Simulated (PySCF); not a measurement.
# NMR shielding calculation of C3H14B2O3Si

- system: C3H14B2O3Si, SMILES COB([BH2-][O+](C)[SiH3])OC
- method: GIAO PBE0/pcSseg-1 NMR shielding, non-relativistic, gas phase (PySCF 2.14.0)

The geometry comes from this level: GFN2-xTB. It belongs to a series of runs on one base structure; here: H on B replaced by B(OMe)2. Figures and captions count atoms from 1; the log counts them from 0 in places.

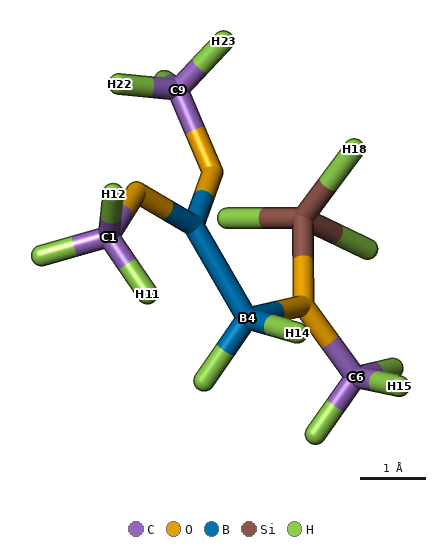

Fig. 1: The input geometry (stick view, seen at a tilt; atoms are numbered from 1 in the order of the input). Bond lengths as drawn: B–B 1.68 Å, B–H 1.20 Å, B–O 1.36 to 1.60 Å, C–H 1.09 Å, C–O 1.40 to 1.41 Å, H–Si 1.47 to 1.50 Å and O–Si 1.68 Å.

## Key numbers

```json
{"quantity": "outcome", "value": "converged"}
{"quantity": "total energy", "value": "−687.029527 hartree"}
{"quantity": "HOMO", "value": "−7.38 eV"}
{"quantity": "LUMO", "value": "0.34 eV"}
{"quantity": "dipole moment", "value": "1.31 D"}
{"quantity": "isotropic shielding, C", "value": "121.3 to 143.3 ppm"}
{"quantity": "isotropic shielding, O", "value": "198.3 to 357.1 ppm"}
{"quantity": "isotropic shielding, B", "value": "61.9 to 110.6 ppm"}
{"quantity": "isotropic shielding, Si", "value": "408.6 ppm"}
{"quantity": "isotropic shielding, H", "value": "26.4 to 28.6 ppm"}
{"quantity": "hardware", "value": "1 CPU thread, shared host"}
{"quantity": "wall time", "value": "2.2 min"}
{"quantity": "peak memory", "value": "1.1 GiB"}
```

## The input
```
{"job": {"kind": "nmr", "xc": "PBE0", "basis": "pcSseg-1"}, "charge": 0, "multiplicity": 1}
C     -2.860352    -1.705473    -0.081934
O     -2.282846    -0.427549    -0.052399
B     -0.936461    -0.228432    -0.040859
B      0.399649    -1.239944    -0.047214
O      1.618565    -0.210047     0.030398
C      2.847002    -0.884390     0.072099
Si     1.476808     1.464155     0.072951
O     -0.556225     1.105957    -0.023207
C     -1.456252     2.192456    -0.010978
H     -3.312201    -1.873401    -1.063393
H     -2.115041    -2.480523     0.106578
H     -3.640749    -1.749750     0.681674
H      0.569748    -1.869136    -1.055116
H      0.520768    -1.961100     0.904578
H      2.883424    -1.518950     0.960513
H      2.939561    -1.521156    -0.810160
H      3.672481    -0.175986     0.099605
H      1.116923     1.922190     1.420363
H      1.217000     2.002272    -1.268079
H      2.940819     1.765700     0.134949
H     -1.060166     2.981455    -0.652622
H     -2.427355     1.859425    -0.373343
H     -1.559854     2.579213     1.005675
```

The first line tells a small driver script what to run in PySCF; the rest is the geometry in Å.

Run as:
```bash
OMP_NUM_THREADS=1 python <driver script> task.json out
```

## What the program printed
```
coarse grid: 18992 points
cycle   1  E = -686.8365702031  dE =  1.152e+00  |g| = 7.759e-01  |ddm| = 4.060e+00
cycle   2  E = -686.7404366087  dE =  9.613e-02  |g| = 1.082e+00  |ddm| = 1.448e+00
cycle   3  E = -686.9480047708  dE = -2.076e-01  |g| = 1.011e-01  |ddm| = 9.224e-01
cycle   4  E = -686.9499868842  dE = -1.982e-03  |g| = 2.859e-02  |ddm| = 9.789e-02
cycle   5  E = -686.9501938657  dE = -2.070e-04  |g| = 6.733e-03  |ddm| = 2.925e-02
cycle   6  E = -686.9502000904  dE = -6.225e-06  |g| = 3.923e-03  |ddm| = 7.081e-03
cycle   7  E = -686.9502027390  dE = -2.649e-06  |g| = 4.010e-04  |ddm| = 2.519e-03
final grid: 176800 points
cycle   8  E = -687.0294877609  dE = -5.310e-05  |g| = 1.474e-02  |ddm| = 3.380e-02
cycle   9  E = -687.0294560397  dE =  3.172e-05  |g| = 2.029e-02  |ddm| = 1.803e-02
cycle  10  E = -687.0295264023  dE = -7.036e-05  |g| = 1.809e-03  |ddm| = 1.145e-02
cycle  11  E = -687.0295271841  dE = -7.818e-07  |g| = 1.743e-04  |ddm| = 1.975e-03
cycle  12  E = -687.0295271878  dE = -3.623e-09  |g| = 1.278e-04  |ddm| = 2.134e-04
cycle  13  E = -687.0295271905  dE = -2.733e-09  |g| = 3.110e-05  |ddm| = 9.731e-05
cycle  14  E = -687.0295271907  dE = -1.833e-10  |g| = 6.769e-06  |ddm| = 2.981e-05
```

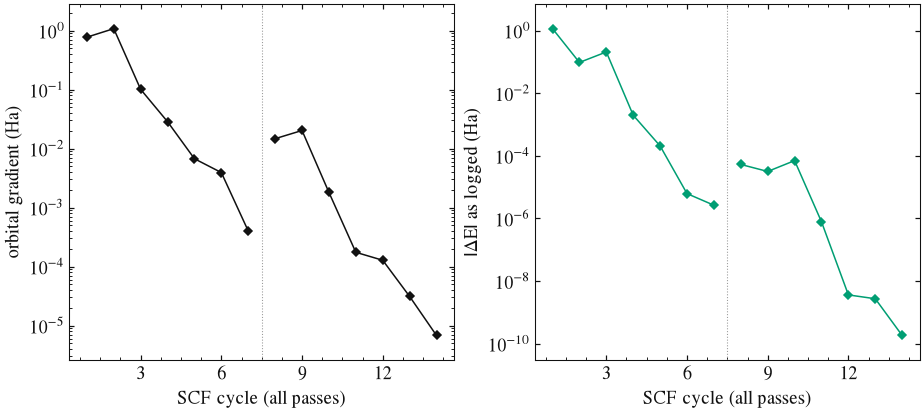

Fig. 2: Convergence of the self-consistent field: orbital gradient and size of the energy change against the SCF cycle. The dotted line marks the change from a coarse to the final integration grid. The first 7 cycles use a coarse grid, the final grid takes over at cycle 8, and the field converges after 14 cycles in all.

```
converged SCF energy = -687.0295271907

GIAO shielding tensors (ppm)
atom      isotropic    diamagn.    paramagn.     s11        s22        s33       span
  0 C      130.292     243.441    -113.149    102.175    105.734    182.966     80.791
  1 O      205.835     399.778    -193.943      1.686    270.346    345.472    343.786
  2 B       61.872     202.438    -140.565     10.086     83.919     91.612     81.525
  3 B      110.575     196.960     -86.385     80.644     92.489    158.593     77.949
  4 O      357.080     405.222     -48.142    329.366    361.224    380.648     51.282
  5 C      121.262     238.863    -117.602     81.312     96.638    185.836    104.524
  6 Si     408.604     877.595    -468.991    317.979    347.728    560.104    242.124
  7 O      198.338     411.483    -213.145     76.283    235.235    283.495    207.212
  8 C      143.329     243.739    -100.411    112.662    133.571    183.752     71.089
  9 H       27.752      28.356      -0.605     23.840     25.410     34.004     10.164
 10 H       27.718      29.658      -1.940     23.207     27.682     32.266      9.060
 11 H       27.742      27.983      -0.241     23.708     25.549     33.970     10.262
 12 H       28.613      33.770      -5.157     24.911     27.563     33.366      8.455
 13 H       28.589      33.769      -5.181     24.757     27.509     33.500      8.743
 14 H       27.788      27.652       0.135     24.149     25.184     34.029      9.880
 15 H       27.767      27.579       0.188     24.090     25.234     33.977      9.886
 16 H       27.528      27.969      -0.441     22.813     26.263     33.509     10.696
 17 H       26.371      31.263      -4.893     22.325     26.434     30.352      8.027
 18 H       26.372      31.317      -4.944     22.474     26.412     30.231      7.757
 19 H       27.013      30.615      -3.602     23.169     26.902     30.967      7.799
 20 H       28.527      29.906      -1.378     24.288     26.819     34.475     10.187
 21 H       26.968      30.169      -3.201     21.485     27.893     31.527     10.042
 22 H       28.558      29.806      -1.247     24.062     26.088     35.525     11.463
```

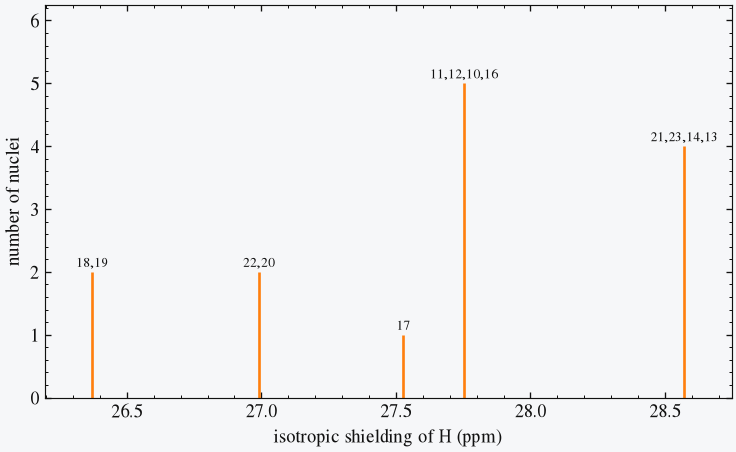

Fig. 3: Isotropic shieldings of the hydrogen nuclei in this fixed geometry, labelled by atom number; shielding grows to the right, so chemical shift grows to the left. The least shielded is H18 (26.4 ppm), the most shielded H13 (28.6 ppm).

Hardware used: one thread of Intel Xeon at 2.5 GHz. The machine was shared with other jobs.
